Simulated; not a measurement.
Single-point calculation, with input and output: HfN

The run: single-point calculation of HfN (2 atoms in the cell). Method and program: DFT, PBE, dispersion d3bj, plane waves, PAW.

The run did not end well. Figures and captions count atoms from 1; the log counts them from 0 in places.

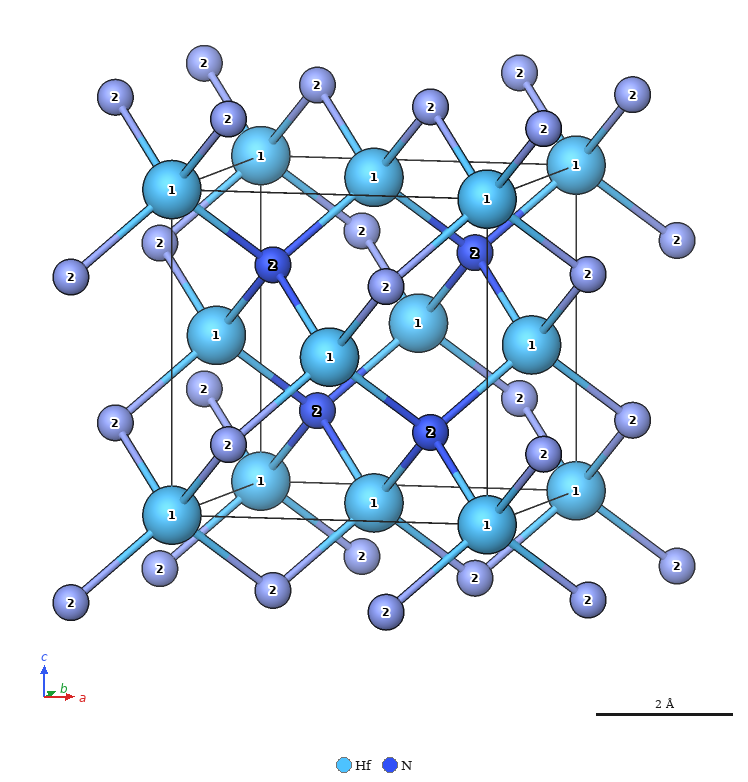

Fig. 1: The input geometry (ball-and-stick view of the cell 4 times as large as that of the calculation, set on its symmetry axes, seen slightly off an axis; neighbours outside the cell are drawn fainter; atoms are numbered from 1 in the order of the input). An atom can appear more than once, as a periodic image. Near neighbours in the periodic cell (some may lie outside the picture): Hf has 4 N at 2.09 Å; N has 4 Hf at 2.09 Å.

What the run reported

| quantity | value |
| --- | --- |
| outcome | stopped at the time limit |
| space group (tolerance 0.01 Å) | F-43m (216) |
| hardware | 1 thread of Arm Neoverse V1, 112 GiB of memory available, shared host |
| wall time | 2.3 min |
| peak memory | 1.9 GiB |

Settings chosen away from the usual ones: hamiltonian.pseudopotentials = {"kind": "paw", "source": "dft"}, hamiltonian.dispersion = "d3bj", crystal.symmetry = {"detect": false}. The run was cut off by its time limit, so the output is incomplete.

The input
```yaml
crystal:
  lattice:
    - [0.0, 2.416235131, 2.416235131]
    - [2.416235131, 0.0, 2.416235131]
    - [2.416235131, 2.416235131, 0.0]
  atoms:
    - { symbol: Hf, position: [0.0, 0.0, 0.0] }
    - { symbol: "N", position: [0.25, 0.25, 0.25] }
  symmetry: { detect: false }
kpoints:
  mp_grid: { grid: [14, 14, 14] }
scf:
  occupations: { method: fermi_dirac, width: 0.08 }
hamiltonian:
  xc: pbe
  pseudopotentials: { kind: paw, source: dft }
  dispersion: d3bj
output:
  forces: true
  stress: true
  eigenvalues: true
```

Run as:
```bash
dft run input.yaml --threads 1 --pin off --max-ram 2048MiB --backend cpu --events-out ev --progress --plain --runs-dir out
```

What the program printed
```
Engine: dft, aarch64-unknown-linux-gnu
Pseudopotentials: kind: paw
Pseudopotential: Hf, paw, valence charge 26, recommended cutoff 520 eV (normal), Hf.paw
Pseudopotential: N, paw, valence charge 5, recommended cutoff 870 eV (normal), N.paw
Functional definition: PBE
  parameter kappa = 0.804
  parameter beta = 0.06672455060314922
  exchange = pbe_x(kappa = kappa, mu = beta*pi^2/3)
  correlation = pbe_c(beta = beta)
Crystal: 2 atoms, lattice volume = 28.213 Å³
Basis set: ecut = 870 eV, 1639 PW (Γ), exchange–correlation on 72×72×72 points (8 copies of the dense FFT grid, shifted against one another)
Bands: 20, of which v1, the nominal top of the filled ones, is band 16 counted from 1 (15 counted from 0)
Symmetry: 1 space group operations
k-points: 1376 of 2744 (time reversal used)
Non-local potential: Hf, projectors of the file, l = 0: 3, l = 1: 3, l = 2: 2, l = 3: 3
Non-local potential: N, projectors of the file, l = 0: 2, l = 1: 2, l = 2: 1, l = 3: 1
PAW form: soft (Blöchl's): semilocal exchange-correlation on the pseudo side does not see the compensation charge
PAW one-centre angular grid: Hf, 590 points (default); XC on 96 Gauss nodes
PAW one-centre angular grid: N, 194 points (default); XC on 64 Gauss nodes
Initial density: superposition of atomic densities (chi_scale 0.1, normalization cell, long waves kept (reshape's long-wave potential 0.00 eV rms))
Initial wavefunctions: pseudopotential atomic-orbital guess
Functional: x = pbe(κ = 0.804, μ = 0.2195149727645171), c = pbe(β = 0.06672455060314922)
SCF iter   1: F=—  HF=-16125.201232 eV  |F-HF|=—  |Δ(HF+E_count)|=         —  Δρ=7.10e-2  dr2=1.41e0  ethr=3.10e-3  ⟨swp⟩=5.8  Hψ=125307  notcnv=0
preconditioner: auto → Kerker (q_TF=auto, 2.771 Å⁻¹)  [metal: Δε(μ)=0.039 eV  Ē_g=18.756 eV  σ=0.080 eV  W_gap=0.12  n_scr=14 (ndim 8)  ℏωp=37.6 eV  f_vac=0.000  D(μ)=0.64/eV (n_scr^D=0)]
SCF iter   2: F=—  HF=-16124.965776 eV  |F-HF|=—  |Δ(HF+E_count)|=   2.35e-1  Δρ=3.44e-2  dr2=2.66e-1  ethr=3.10e-3  ⟨swp⟩=2.0  Hψ=44466  notcnv=0
SCF iter   3: F=—  HF=-16124.930171 eV  |F-HF|=—  |Δ(HF+E_count)|=   3.56e-2  Δρ=1.34e-2  dr2=4.70e-2  ethr=8.58e-4  ⟨swp⟩=2.0  Hψ=40227  notcnv=0
```
